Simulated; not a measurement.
# C₂H₇GeNO (SMILES [CH3][GeH]1[O][CH]1N): what the fields show

Input file:

```
crystal:
  periodic: [false, false, false]
  atoms:
    - { symbol: C, position_ang: [-2.1228, 0.2844, -0.1023] }
    - { symbol: Ge, position_ang: [-0.3689, -0.0502, -0.7284] }
    - { symbol: O, position_ang: [0.7649, 0.9875, 0.2607] }
    - { symbol: C, position_ang: [1.0184, -0.2938, 0.6561] }
    - { symbol: "N", position_ang: [2.2052, -0.8877, 0.1768] }
    - { symbol: H, position_ang: [-2.9014, -0.1276, -0.804] }
    - { symbol: H, position_ang: [-2.2804, -0.078, 0.9118] }
    - { symbol: H, position_ang: [-2.2957, 1.4435, -0.1045] }
    - { symbol: H, position_ang: [0.0015, 0.2328, -2.1689] }
    - { symbol: H, position_ang: [0.6238, -0.5065, 1.7257] }
    - { symbol: H, position_ang: [2.4746, -0.4485, -0.6955] }
    - { symbol: H, position_ang: [2.9577, -0.6111, 0.9065] }
basis:
  gaussian:
    orbitals: def2-SVPD
correlation:
  method: mp2
output:
  orbitals: {}
```

The fields and orbitals are those of the mean-field reference, not of the correlated method.

Level of theory: MP2, Gaussian basis.

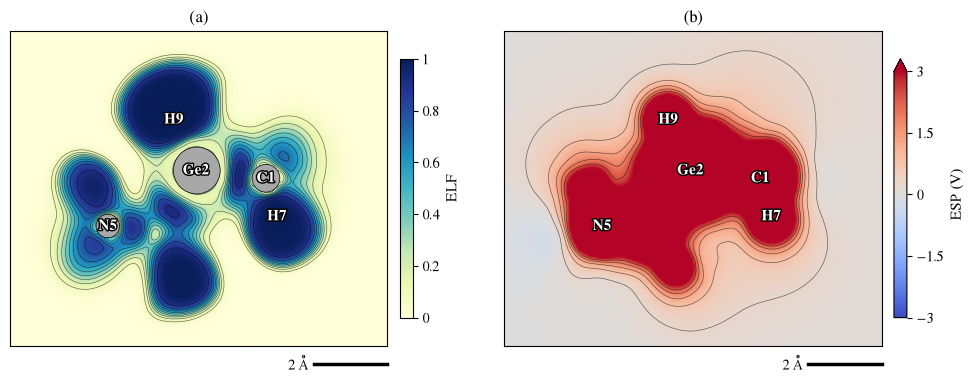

Figure 1. (a) ELF; (b) electrostatic potential on the plane of atoms C1, Ge2 and H9. Grey discs cover the atomic cores in the ELF map.

Q: Interpret the plot.

A:
- The plane passes through C, Ge, N and H nuclei.
- C–Ge (1.89 Å): the ELF peaks at about 0.95 in the valence shell of C, 0.7 Å from its nucleus, and is about 0.70 at the midpoint.
- C–H (1.09 Å): the ELF climbs to about 1 towards the hydrogen, as it does in any bond to H; an ordinary covalent bond to hydrogen.
- The potential has no marked negative region in this plane.

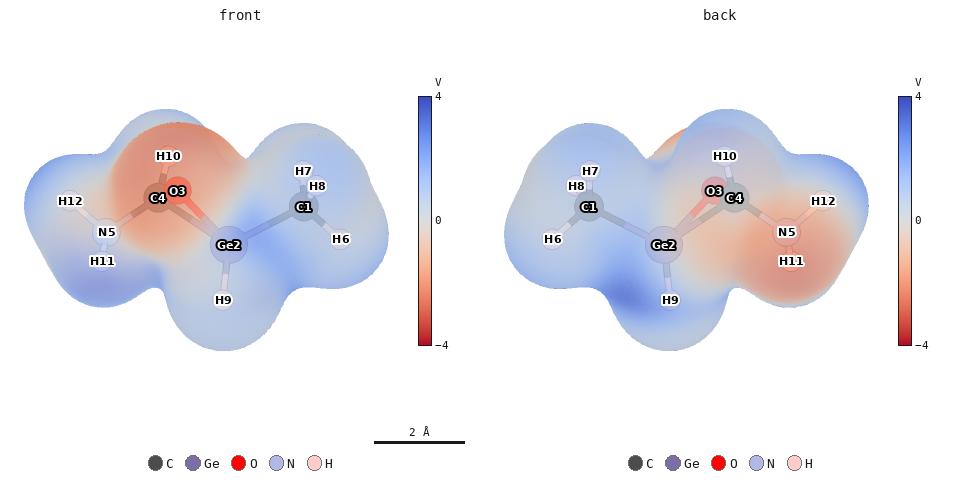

Figure 2. The molecular electrostatic potential painted on the density surface at 0.004 e/bohr³, seen from the front and from behind; the colour scale runs from red (negative) to blue (positive).

Q: Describe the electrostatic potential map.

A: The most negative region (about −2.3 V) lies over O3, the most positive (about +3.0 V) over Ge2. O3 is a likely acceptor of a hydrogen bond.

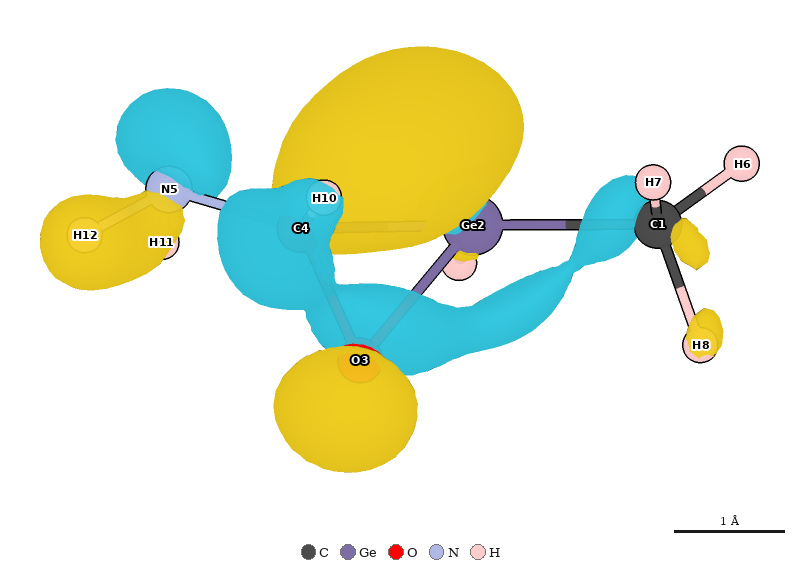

Figure 3. The HOMO at ±0.15 Å⁻³ᐟ² (yellow and cyan are the two phases), seen from one side.

Q: What is the character of this orbital?

A: It lies mainly on Ge2 (about 35 %), C4 (about 25 %), O3 (about 20 %) and N5 (about 10 %). Its energy is −8.41 eV.

The run behind this (12 atoms in its input) took 7.1 s (wall time) on one thread of AMD EPYC 9B14 (Zen 4). The host was shared with other jobs. The program was a development build.
